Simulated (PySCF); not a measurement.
## Electronic structure of C5H3BrO2S in real space

The calculation's input:

```
{"job": {"xc": "PBE0", "basis": "pcSseg-1", "kind": "nmr", "pop": true}, "charge": 0, "multiplicity": 1}
O      0.623313     2.763681    -0.460627
C      0.480493     1.589770    -0.270653
C     -0.753101     0.872564    -0.108080
C     -0.779114    -0.472721     0.102755
S     -2.251451    -1.392947     0.306783
C      0.446002    -1.203477     0.167220
C      1.584739    -0.498080     0.012029
Br     3.285896    -1.302859     0.072975
O      1.646479     0.802273    -0.194211
H     -1.649434     1.468598    -0.163790
H     -3.085932    -0.361595     0.176956
H      0.453308    -2.265891     0.332615
```

Command:

```sh
OMP_NUM_THREADS=1 python ens_run.py task.json out
```

Geometry: GFN2-xTB.

Theory: PySCF 2.14.0, PBE0/pcSseg-1, SCF density, gas phase, non-relativistic.

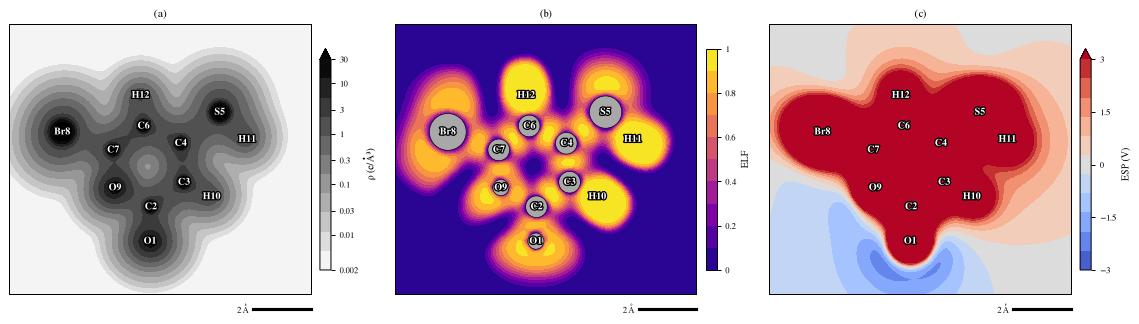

Figure 1. (a) electron density; (b) electron localisation function; (c) electrostatic potential on the molecular plane. Grey discs cover the atomic cores in the ELF map.

Question: Describe what can be read from this map.

Answer: The section cuts through O, C, S, Br and H sites.
C–O (1.20 Å): the density is about 3.4 e/Å³ at the midpoint; the ELF peaks at about 0.85 between the atoms; a multiple bond.
C–C (1.35 Å): ρ at the midpoint is about 2.2 e/Å³; the ELF peaks at about 0.95 between the atoms, as expected for localised, covalent bonding.
C–S (1.75 Å): ρ at the midpoint is about 1.4 e/Å³; the ELF peaks at about 0.95 between the atoms (a shared electron pair).
C–Br (1.88 Å): ρ at the midpoint is about 1.2 e/Å³; the ELF peaks at about 0.90 between the atoms, as expected for a covalent bond.
C–H (1.08 Å): the density is about 2.1 e/Å³ at the midpoint; the ELF climbs to about 1 towards the hydrogen, as it does in any bond to H (a covalent bond by its length).
The ELF also peaks beside O1, O9, Br8 and S5, away from the bonds: lone-pair regions.
Outside the dense part of the molecule the potential is most negative (−2.2 V) near O1.

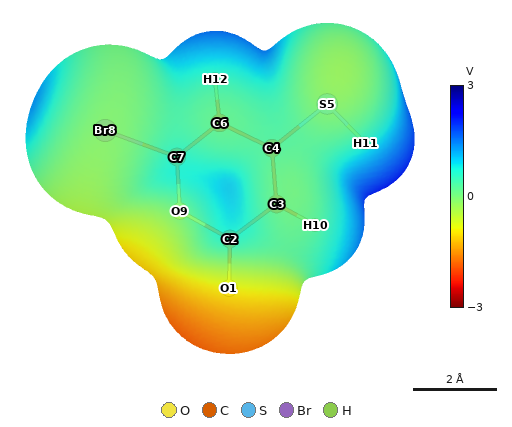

Figure 2. The molecular electrostatic potential painted on the density surface at 0.002 e/bohr³, seen at a tilt; red is negative and blue positive.

Question: Describe the electrostatic potential map.

Answer: The most negative region (about −1.8 V) lies over O1, the most positive (about +2.1 V) over H11. Br8 shows a σ-hole: about +1.4 V at the tip opposite its bond, against about −0.1 V on its flanks. O1 is the likeliest acceptor of a hydrogen bond.

Question: How polar is the molecule by this calculation?

Answer: Its dipole moment is 4.05 D.

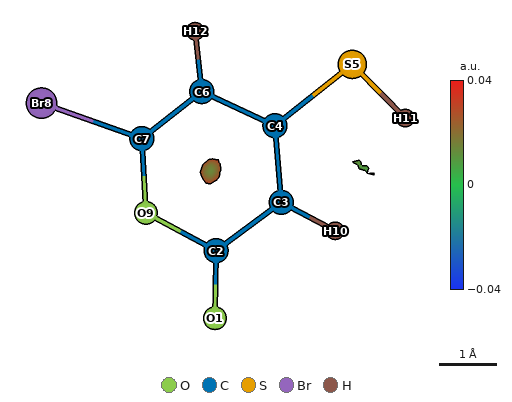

Figure 3. Non-covalent interaction (NCI) plot: the surface where the reduced density gradient is 0.6, for densities under 0.05 a.u., coloured by sign(λ₂)ρ; seen across its widest extent.

Question: Identify the weak interactions.

Answer: Near H11, H10 and C3: mostly steric crowding (olive to red); inside the ring or cage of C2, C3, C4, C6, C7 and O9: steric crowding (red).

Cost: the PBE0/pcSseg-1 NMR shielding run behind this (12 atoms in its input) needed 40 s (wall time) on one thread of Arm Neoverse V1, with a peak memory of 0.86 GiB. The host was shared with other jobs, which can slow a run.
